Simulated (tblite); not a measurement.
## Run report: C$_{3}$H$_{12}$N$_{2}$Si$_{2}$, geometry relaxation (part 1 of 3)

The run: geometry relaxation of C$_{3}$H$_{12}$N$_{2}$Si$_{2}$. Method and program: GFN2-xTB geometry optimisation, gas phase (tblite 0.8.0).

It belongs to a series of runs on one base structure; here: H on N replaced by nPr.

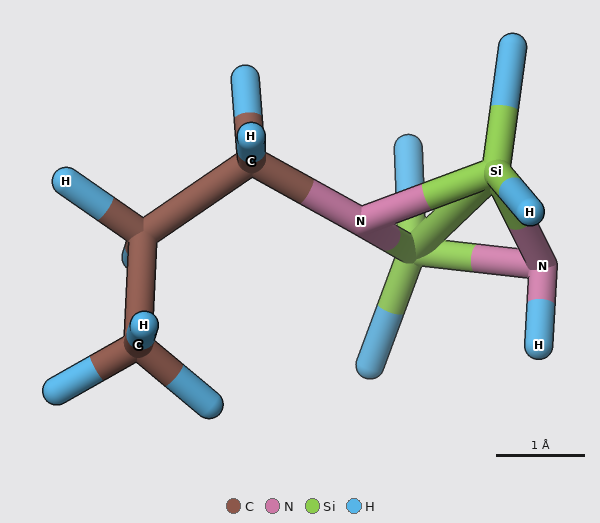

Figure 1. The input geometry (stick view, seen at a tilt). Bond lengths as drawn: C–C 1.53 Å, C–H 1.08 to 1.10 Å, C–N 1.47 Å, H–N 1.02 Å, H–Si 1.47 to 1.48 Å, N–Si 1.69 to 1.71 Å and Si–Si 2.38 Å.

## The input
```
{"job": {"kind": "relax", "xc": "GFN2-xTB", "basis": "xTB"}, "charge": 0, "multiplicity": 1}
C      2.261000     0.722500     0.650500
C      1.797100    -0.280800    -0.404100
C      0.512200    -1.017200    -0.010900
N     -0.643900    -0.116200     0.136700
Si    -1.490100     0.658400    -1.107800
N     -2.734800     0.811400     0.044600
Si    -2.141500    -0.590900     0.812700
H      2.382900     0.253300     1.633200
H      1.539100     1.540900     0.756800
H      3.210400     1.159500     0.367200
H      2.590600    -1.036300    -0.519400
H      1.691300     0.211500    -1.362200
H      0.295500    -1.790000    -0.754000
H      0.694900    -1.542600     0.928400
H     -1.844600    -0.262700    -2.204500
H     -0.898200     1.975300    -1.403100
H     -2.428000     1.576700     0.646300
H     -2.657400    -1.841700     0.203600
H     -2.146300    -0.421500     2.285300
```

The first line tells a small driver script what to run in tblite; the rest is the geometry in Å.

Machine: 1 CPU thread, shared host.

Run as:
```bash
OMP_NUM_THREADS=1 python <driver script> task.json out
```

## Log
```
step      E/eV     max force
  0    -595.33977    3.827
  1    -595.64779    0.977
  2    -595.68529    0.689
  3    -595.74182    0.822
  4    -595.80767    0.961
  5    -595.88156    0.977
  6    -595.95811    0.763
  7    -596.03289    0.582
  8    -596.09054    0.493
  9    -596.12550    0.347
 10    -596.14793    0.321
 11    -596.16480    0.496
 12    -596.17411    0.791
 13    -596.19259    0.363
 14    -596.20939    0.440
 15    -596.23105    0.628
 16    -596.25215    0.539
 17    -596.27598    0.710
 18    -596.29754    0.307
 19    -596.30061    1.291
 20    -596.32730    0.310
 21    -596.34285    0.183
 22    -596.37440    0.343
 23    -596.38383    0.266
 24    -596.39788    0.202
 25    -596.40512    0.174
 26    -596.40920    0.334
 27    -596.41299    0.226
 28    -596.41667    0.123
 29    -596.42157    0.117
 30    -596.42365    0.110
 31    -596.42798    0.137
 32    -596.43133    0.114
 33    -596.43468    0.095
 34    -596.43693    0.099
 35    -596.43873    0.108
 36    -596.44044    0.110
 37    -596.44239    0.113
 38    -596.44439    0.108
 39    -596.44629    0.106
 40    -596.44808    0.094
 41    -596.44978    0.089
 42    -596.45143    0.093
 43    -596.45298    0.093
 44    -596.45428    0.080
 45    -596.45532    0.070
 46    -596.45613    0.068
 47    -596.45674    0.083
 48    -596.45728    0.078
 49    -596.45780    0.054
 50    -596.45823    0.041
 51    -596.45855    0.052
 52    -596.45882    0.048
 53    -596.45913    0.044
 54    -596.45942    0.032
 55    -596.45965    0.030
 56    -596.45984    0.033
 57    -596.46005    0.037
 58    -596.46031    0.036
 59    -596.46055    0.032
 60    -596.46073    0.032
 61    -596.46087    0.028
 62    -596.46099    0.027
 63    -596.46111    0.023
 64    -596.46122    0.028
 65    -596.46133    0.030
 66    -596.46147    0.026
 67    -596.46164    0.030
 68    -596.46179    0.028
 69    -596.46191    0.021
 70    -596.46201    0.021
 71    -596.46212    0.025
 72    -596.46225    0.029
 73    -596.46238    0.021
 74    -596.46249    0.021
 75    -596.46260    0.022
 76    -596.46270    0.022
 77    -596.46280    0.024
 78    -596.46289    0.034
 79    -596.46296    0.021
 80    -596.46305    0.019
 81    -596.46323    0.021
 82    -596.46341    0.023
 83    -596.46363    0.024
 84    -596.46380    0.024
 85    -596.46391    0.022
 86    -596.46402    0.022
 87    -596.46416    0.024
 88    -596.46436    0.028
 89    -596.46458    0.031
 90    -596.46479    0.037
 91    -596.46500    0.035
 92    -596.46522    0.033
 93    -596.46549    0.039
 94    -596.46582    0.042
 95    -596.46611    0.046
 96    -596.46635    0.070
 97    -596.46658    0.040
 98    -596.46699    0.050
 99    -596.46739    0.038
100    -596.46787    0.047
101    -596.46828    0.046
102    -596.46863    0.045
103    -596.46899    0.049
104    -596.46945    0.055
105    -596.47005    0.076
106    -596.47065    0.076
107    -596.47154    0.090
108    -596.47228    0.102
109    -596.47322    0.090
110    -596.47401    0.072
111    -596.47461    0.073
112    -596.47497    0.053
113    -596.47515    0.057
114    -596.47544    0.036
115    -596.47560    0.026
116    -596.47581    0.026
117    -596.47598    0.029
118    -596.47617    0.026
119    -596.47635    0.026
120    -596.47651    0.027
121    -596.47665    0.033
122    -596.47682    0.034
123    -596.47704    0.032
124    -596.47728    0.032
125    -596.47750    0.037
126    -596.47767    0.033
127    -596.47785    0.034
128    -596.47810    0.037
129    -596.47839    0.032
130    -596.47859    0.027
131    -596.47868    0.019
132    -596.47873    0.014
133    -596.47877    0.016
134    -596.47882    0.015
135    -596.47887    0.015
136    -596.47891    0.017
137    -596.47896    0.017
138    -596.47901    0.018
139    -596.47906    0.014
140    -596.47911    0.016
141    -596.47914    0.016
142    -596.47918    0.012
143    -596.47921    0.013
144    -596.47924    0.013
145    -596.47927    0.012
146    -596.47930    0.012
147    -596.47934    0.017
148    -596.47940    0.018
149    -596.47947    0.019
150    -596.47954    0.017
151    -596.47959    0.015
152    -596.47963    0.011
153    -596.47965    0.010
154    -596.47967    0.012
155    -596.47969    0.013
156    -596.47970    0.009
```

## Trajectory as extended XYZ (Å, eV, eV/Å), 25 of the 157 frames kept, from step=0 to step=156
```
19
Properties=species:S:1:pos:R:3:forces:R:3 step=0 energy=-595.33977
C     2.2610    0.7225    0.6505   -0.3840   0.2090   0.2230
C     1.7971   -0.2808   -0.4041    0.3930  -0.3650   0.4090
C     0.5122   -1.0172   -0.0109   -0.0110   0.6090   0.0420
N    -0.6439   -0.1162    0.1367    3.1370  -2.1490   0.4290
Si   -1.4901    0.6584   -1.1078    1.0810   1.5680  -3.1500
N    -2.7348    0.8114    0.0446   -2.2950   1.7860   0.4970
Si   -2.1415   -0.5909    0.8127   -0.6030  -2.0370   2.5090
H     2.3829    0.2533    1.6332   -0.0790   0.0020  -0.2830
H     1.5391    1.5409    0.7568    0.0850  -0.2840  -0.0470
H     3.2104    1.1595    0.3672    0.1630   0.0240  -0.0880
H     2.5906   -1.0363   -0.5194   -0.1820   0.0760  -0.0080
H     1.6913    0.2115   -1.3622   -0.2430   0.1790  -0.1850
H     0.2955   -1.7900   -0.7540   -0.0140   0.0030  -0.1720
H     0.6949   -1.5426    0.9284   -0.1620   0.1320   0.1930
H    -1.8446   -0.2627   -2.2045   -0.0120   0.3980   0.1230
H    -0.8982    1.9753   -1.4031   -0.0800  -0.3500  -0.1780
H    -2.4280    1.5767    0.6463   -0.7870   0.0880  -0.2070
H    -2.6574   -1.8417    0.2036   -0.0140   0.4140   0.3500
H    -2.1463   -0.4215    2.2853    0.0060  -0.3020  -0.4570
19
Properties=species:S:1:pos:R:3:forces:R:3 step=6 energy=-595.95811
C     2.2627    0.7336    0.6467   -0.1000  -0.1790  -0.0080
C     1.8412   -0.2912   -0.3943   -0.3050  -0.2140  -0.0330
C     0.5885   -1.0800   -0.0130   -0.6920   0.3210   0.0110
N    -0.6098   -0.2728    0.0711    0.2380   0.3680   0.1210
Si   -1.4119    0.7287   -1.1151   -0.0750   0.0880  -0.3810
N    -2.7655    0.8118    0.0318    0.5230   0.3800   0.3600
Si   -2.1129   -0.5835    0.9012   -0.1260  -0.0930   0.0650
H     2.3648    0.2392    1.6064    0.1070   0.0280   0.1690
H     1.5054    1.5092    0.7442    0.0950  -0.0090  -0.0590
H     3.2189    1.1680    0.3624   -0.0840   0.1100   0.0780
H     2.6191   -1.0467   -0.5307    0.1600   0.2280  -0.1240
H     1.6356    0.2202   -1.3370    0.1210  -0.1030  -0.0690
H     0.3836   -1.8244   -0.7938    0.4090  -0.3440   0.2020
H     0.6951   -1.5403    0.9768    0.1970  -0.2010  -0.2710
H    -1.8498   -0.1340   -2.2327    0.0660   0.3590   0.0670
H    -0.8306    2.0215   -1.5152   -0.0310  -0.3390   0.1690
H    -2.6965    1.6550    0.6077   -0.4560  -0.3710  -0.4150
H    -2.7102   -1.7850    0.3274   -0.1830  -0.0500   0.1650
H    -2.1376   -0.5202    2.3554    0.1350   0.0230  -0.0490
19
Properties=species:S:1:pos:R:3:forces:R:3 step=13 energy=-596.19259
C     2.2397    0.7062    0.6551   -0.0160   0.0980  -0.0700
C     1.8342   -0.3050   -0.4035   -0.0150  -0.1080  -0.0720
C     0.5970   -1.1178   -0.0332   -0.2040   0.0050   0.0990
N    -0.5975   -0.3086    0.0468    0.1260  -0.2410  -0.2150
Si   -1.3630    0.7732   -1.1069    0.0080  -0.0310  -0.1350
N    -2.6323    0.8510    0.0907   -0.0660   0.0520   0.0600
Si   -2.0780   -0.5664    0.9487   -0.0700  -0.0120  -0.0090
H     2.3792    0.2383    1.6270   -0.0930  -0.0540  -0.0420
H     1.4857    1.4785    0.7295   -0.1860   0.0600   0.1480
H     3.1723    1.1828    0.3769    0.1720   0.0630  -0.0610
H     2.6570   -0.9946   -0.5788    0.1380  -0.1600   0.0250
H     1.6276    0.1925   -1.3518   -0.0070   0.1560  -0.0030
H     0.5195   -1.9520   -0.7466   -0.2610   0.1070  -0.2280
H     0.7339   -1.5962    0.9358    0.0920   0.0450   0.2880
H    -1.8613    0.0716   -2.3054    0.0470   0.0530   0.1090
H    -0.7300    2.0143   -1.5415    0.1080  -0.0050   0.2510
H    -3.1121    1.6597    0.4524    0.0060  -0.2720  -0.1800
H    -2.8324   -1.7480    0.5007    0.0280   0.0680   0.0020
H    -2.0492   -0.5705    2.4035    0.1940   0.1750   0.0330
19
Properties=species:S:1:pos:R:3:forces:R:3 step=20 energy=-596.32730
C     2.2078    0.7072    0.6424    0.0000  -0.0330   0.0390
C     1.8244   -0.3182   -0.4246    0.0160   0.0500   0.0080
C     0.5869   -1.1470   -0.0434    0.0040   0.1420  -0.0370
N    -0.6146   -0.3552    0.0157    0.1600  -0.1440  -0.0340
Si   -1.3361    0.7678   -1.1124   -0.0660  -0.0080   0.1000
N    -2.5704    0.8642    0.1096   -0.1650   0.0260   0.0890
Si   -2.0624   -0.5679    0.9621   -0.1210   0.1440  -0.0240
H     2.3575    0.2306    1.6066    0.0170  -0.1530   0.0440
H     1.4369    1.4613    0.7764   -0.0760  -0.0520  -0.1510
H     3.1396    1.2014    0.3712   -0.0550   0.0280  -0.0540
H     2.6714   -0.9917   -0.5891   -0.0880  -0.0640   0.0830
H     1.6492    0.2044   -1.3672   -0.1620  -0.0310  -0.0050
H     0.4476   -1.9789   -0.7514    0.1930   0.0310  -0.0930
H     0.7762   -1.5961    0.9408   -0.1530   0.0550  -0.0250
H    -1.8591    0.1672   -2.3465    0.1020   0.0280   0.0140
H    -0.6089    1.9972   -1.3448    0.1480   0.1620  -0.0150
H    -3.3076    1.5288    0.2809    0.1000  -0.2580  -0.1390
H    -2.8927   -1.7238    0.5781    0.1160   0.0740   0.1230
H    -1.8556   -0.4420    2.3946    0.0290   0.0030   0.0800
19
Properties=species:S:1:pos:R:3:forces:R:3 step=26 energy=-596.40920
C     2.1759    0.6929    0.6443   -0.0390  -0.0370  -0.1280
C     1.8094   -0.3186   -0.4372   -0.0320  -0.0610   0.0460
C     0.5791   -1.1537   -0.0632    0.0330  -0.0230   0.0080
N    -0.6401   -0.3995   -0.0270    0.1090  -0.0420   0.0010
Si   -1.3043    0.8068   -1.0879   -0.0270   0.0270   0.0070
N    -2.5638    0.8767    0.1183    0.3170  -0.1020  -0.0240
Si   -2.0404   -0.5280    1.0011    0.0190   0.0230  -0.0550
H     2.3498    0.1803    1.5936   -0.0530   0.1440  -0.1380
H     1.3675    1.4125    0.7580    0.0450  -0.0690   0.1110
H     3.0829    1.2253    0.3589   -0.0450   0.0020   0.0710
H     2.6489   -1.0071   -0.5806   -0.0540   0.0640  -0.0710
H     1.6067    0.1949   -1.3839    0.0620  -0.0700   0.1290
H     0.5064   -1.9881   -0.7799   -0.0630   0.0030  -0.0210
H     0.7442   -1.5913    0.9285   -0.0460  -0.0290  -0.0210
H    -1.8004    0.2907   -2.3660    0.0820   0.0550  -0.0420
H    -0.4817    2.0055   -1.2011   -0.0550   0.0530  -0.0270
H    -3.4461    1.3398    0.0964   -0.2370   0.0960   0.0030
H    -2.9027   -1.6772    0.7206    0.0310  -0.0640   0.1020
H    -1.7013   -0.3529    2.4063   -0.0480   0.0310   0.0490
19
Properties=species:S:1:pos:R:3:forces:R:3 step=32 energy=-596.43133
C     2.1543    0.6900    0.6318    0.0030  -0.0510   0.0590
C     1.8013   -0.3337   -0.4377    0.0090   0.0030  -0.0150
C     0.5757   -1.1726   -0.0701    0.0100   0.0020  -0.0260
N    -0.6347   -0.4085   -0.0437   -0.0160  -0.0270   0.0300
Si   -1.2824    0.8270   -1.0823    0.0280   0.0740  -0.0480
N    -2.5490    0.8842    0.1190    0.0470  -0.0110  -0.0570
Si   -2.0161   -0.5134    1.0087   -0.0300  -0.0170   0.0880
H     2.3386    0.1893    1.5774    0.0370  -0.0580   0.0910
H     1.3323    1.3853    0.7794    0.0010   0.0060  -0.0670
H     3.0528    1.2417    0.3616   -0.0640   0.0290  -0.0460
H     2.6410   -1.0128   -0.6041    0.0470   0.0260   0.0590
H     1.5953    0.1762   -1.3802   -0.0280   0.0120  -0.0280
H     0.5071   -1.9959   -0.7999   -0.0780  -0.0260   0.0180
H     0.7101   -1.6182    0.9230    0.0700  -0.0220  -0.0710
H    -1.7344    0.3599   -2.3938    0.0350   0.0020  -0.0250
H    -0.4677    2.0381   -1.1689   -0.0740   0.0040   0.0190
H    -3.4740    1.2622    0.0400   -0.0130   0.0430   0.0170
H    -2.8779   -1.6809    0.8247    0.0190  -0.0620  -0.0090
H    -1.6821   -0.3087    2.4142   -0.0020   0.0710   0.0090
19
Properties=species:S:1:pos:R:3:forces:R:3 step=39 energy=-596.44629
C     2.1335    0.6742    0.6365   -0.0030   0.0390   0.0000
C     1.7957   -0.3458   -0.4406    0.0190  -0.0140  -0.0010
C     0.5717   -1.1888   -0.0837   -0.0260   0.0000  -0.0190
N    -0.6321   -0.4140   -0.0454   -0.0230   0.0360   0.0890
Si   -1.2642    0.8370   -1.0800   -0.0060  -0.0070   0.0070
N    -2.5438    0.8755    0.1061    0.0220  -0.0880  -0.0040
Si   -2.0024   -0.5036    1.0242   -0.0500  -0.0080   0.0370
H     2.3458    0.1803    1.5827   -0.0300  -0.0070  -0.0160
H     1.3008    1.3562    0.7748   -0.0650  -0.0050   0.0610
H     3.0073    1.2535    0.3486    0.0390   0.0150  -0.0120
H     2.6500   -1.0078   -0.5898    0.0220  -0.0510  -0.0510
H     1.5870    0.1718   -1.3794    0.0330  -0.0230  -0.0140
H     0.4658   -2.0001   -0.8210    0.0920  -0.0330  -0.0120
H     0.7228   -1.6511    0.8993   -0.0210  -0.0050  -0.0460
H    -1.6606    0.3922   -2.4162    0.0070  -0.0360  -0.0170
H    -0.5018    2.0806   -1.1356    0.0100   0.0260   0.0340
H    -3.4727    1.2361    0.0131   -0.0720   0.0760   0.0140
H    -2.8284   -1.7091    0.8810    0.0570   0.0510  -0.0040
H    -1.6841   -0.2277    2.4247   -0.0060   0.0340  -0.0460
19
Properties=species:S:1:pos:R:3:forces:R:3 step=46 energy=-596.45613
C     2.1181    0.6695    0.6344    0.0090  -0.0100   0.0080
C     1.7998   -0.3546   -0.4456   -0.0060  -0.0030   0.0000
C     0.5711   -1.1942   -0.0957   -0.0180   0.0020   0.0050
N    -0.6231   -0.4041   -0.0258   -0.0270   0.0110  -0.0180
Si   -1.2583    0.8370   -1.0723   -0.0130  -0.0220  -0.0040
N    -2.5636    0.8499    0.0829    0.0210  -0.0630  -0.0080
Si   -2.0006   -0.4903    1.0395    0.0260  -0.0220  -0.0380
H     2.3416    0.1722    1.5758    0.0250  -0.0120   0.0010
H     1.2648    1.3248    0.7916    0.0200  -0.0100  -0.0270
H     2.9796    1.2662    0.3417   -0.0210   0.0340   0.0380
H     2.6535   -1.0211   -0.5894    0.0050   0.0050  -0.0010
H     1.6042    0.1607   -1.3884    0.0000  -0.0120  -0.0130
H     0.4659   -1.9956   -0.8463   -0.0090   0.0390  -0.0110
H     0.7279   -1.6801    0.8737   -0.0180   0.0080   0.0080
H    -1.6036    0.3792   -2.4189    0.0050  -0.0120   0.0030
H    -0.5394    2.1079   -1.0939    0.0350   0.0110   0.0050
H    -3.4772    1.2541    0.0106   -0.0270   0.0230   0.0220
H    -2.7742   -1.7275    0.8987    0.0130   0.0460   0.0480
H    -1.6963   -0.1447    2.4266   -0.0210  -0.0120  -0.0170
19
Properties=species:S:1:pos:R:3:forces:R:3 step=52 energy=-596.45882
C     2.1162    0.6656    0.6355   -0.0030   0.0060   0.0010
C     1.8035   -0.3580   -0.4471    0.0010   0.0080   0.0000
C     0.5696   -1.1931   -0.1007    0.0060   0.0030  -0.0120
N    -0.6212   -0.3995   -0.0262    0.0060   0.0290  -0.0110
Si   -1.2581    0.8400   -1.0744    0.0000  -0.0120  -0.0060
N    -2.5732    0.8306    0.0670   -0.0400   0.0030  -0.0260
Si   -1.9936   -0.4879    1.0408   -0.0030   0.0110  -0.0150
H     2.3478    0.1655    1.5738    0.0070   0.0030  -0.0070
H     1.2553    1.3098    0.7924   -0.0140  -0.0140   0.0120
H     2.9654    1.2834    0.3513    0.0110  -0.0160  -0.0060
H     2.6564   -1.0259   -0.5902   -0.0030   0.0010   0.0190
H     1.6103    0.1520   -1.3935    0.0040   0.0200   0.0070
H     0.4588   -1.9828   -0.8614    0.0050  -0.0070  -0.0020
H     0.7207   -1.6876    0.8653    0.0000   0.0030  -0.0100
H    -1.5795    0.3684   -2.4220    0.0010   0.0130  -0.0010
H    -0.5454    2.1168   -1.0806    0.0130  -0.0210  -0.0100
H    -3.4774    1.2613    0.0208    0.0220  -0.0040   0.0130
H    -2.7542   -1.7300    0.9246   -0.0300  -0.0310   0.0200
H    -1.7112   -0.1194    2.4238    0.0170   0.0050   0.0330
19
Properties=species:S:1:pos:R:3:forces:R:3 step=58 energy=-596.46031
C     2.1158    0.6645    0.6374   -0.0020  -0.0050   0.0090
C     1.8058   -0.3559   -0.4483   -0.0020   0.0010   0.0110
C     0.5686   -1.1890   -0.1068    0.0050   0.0020   0.0030
N    -0.6205   -0.3928   -0.0263   -0.0050  -0.0270   0.0040
Si   -1.2620    0.8391   -1.0795    0.0040   0.0160   0.0060
N    -2.5870    0.8143    0.0504    0.0160  -0.0250  -0.0060
Si   -1.9940   -0.4866    1.0409    0.0050   0.0100   0.0330
H     2.3552    0.1617    1.5718    0.0000  -0.0070   0.0120
H     1.2478    1.2974    0.7996    0.0080   0.0170   0.0170
H     2.9620    1.2870    0.3544   -0.0110   0.0050  -0.0110
H     2.6580   -1.0265   -0.5833   -0.0100   0.0060  -0.0150
H     1.6184    0.1582   -1.3940    0.0120  -0.0080   0.0130
H     0.4589   -1.9767   -0.8701   -0.0140   0.0090  -0.0020
H     0.7181   -1.6874    0.8573    0.0070  -0.0030  -0.0040
H    -1.5739    0.3699   -2.4289   -0.0120   0.0090  -0.0170
H    -0.5347    2.1087   -1.0797   -0.0160  -0.0180  -0.0110
H    -3.4810    1.2660    0.0281    0.0040   0.0120  -0.0040
H    -2.7578   -1.7316    0.9506    0.0020   0.0050  -0.0020
H    -1.7076   -0.1108    2.4256    0.0100   0.0010  -0.0350
19
Properties=species:S:1:pos:R:3:forces:R:3 step=65 energy=-596.46133
C     2.1134    0.6627    0.6444    0.0040  -0.0090  -0.0050
C     1.8057   -0.3545   -0.4449   -0.0020  -0.0010  -0.0140
C     0.5672   -1.1882   -0.1118    0.0000  -0.0090   0.0030
N    -0.6223   -0.3944   -0.0265    0.0000  -0.0060   0.0010
Si   -1.2640    0.8336   -1.0835   -0.0090   0.0070  -0.0090
N    -2.5996    0.7914    0.0321    0.0160  -0.0040  -0.0020
Si   -1.9921   -0.4843    1.0453   -0.0030   0.0000   0.0030
H     2.3627    0.1557    1.5742    0.0040   0.0130   0.0070
H     1.2434    1.2912    0.8159    0.0080  -0.0080   0.0090
H     2.9515    1.2925    0.3541    0.0050   0.0020   0.0170
H     2.6558   -1.0268   -0.5825    0.0090   0.0050   0.0130
H     1.6271    0.1617   -1.3901   -0.0220   0.0180  -0.0100
H     0.4545   -1.9679   -0.8822    0.0090  -0.0120  -0.0020
H     0.7194   -1.6934    0.8478   -0.0100  -0.0180   0.0060
H    -1.5699    0.3764   -2.4382   -0.0130  -0.0070  -0.0120
H    -0.5356    2.1014   -1.0808   -0.0050   0.0090   0.0000
H    -3.4773    1.2742    0.0311   -0.0050   0.0090   0.0020
H    -2.7536   -1.7317    0.9730    0.0050   0.0050   0.0010
H    -1.6964   -0.0904    2.4218    0.0090   0.0070  -0.0090
```

Time and hardware: the GFN2-xTB geometry optimisation behind this (19 atoms in its input) took 2 s of wall time on one thread of Arm Neoverse N1, with a peak memory of 0.18 GiB. The machine was shared, so the time is rough.
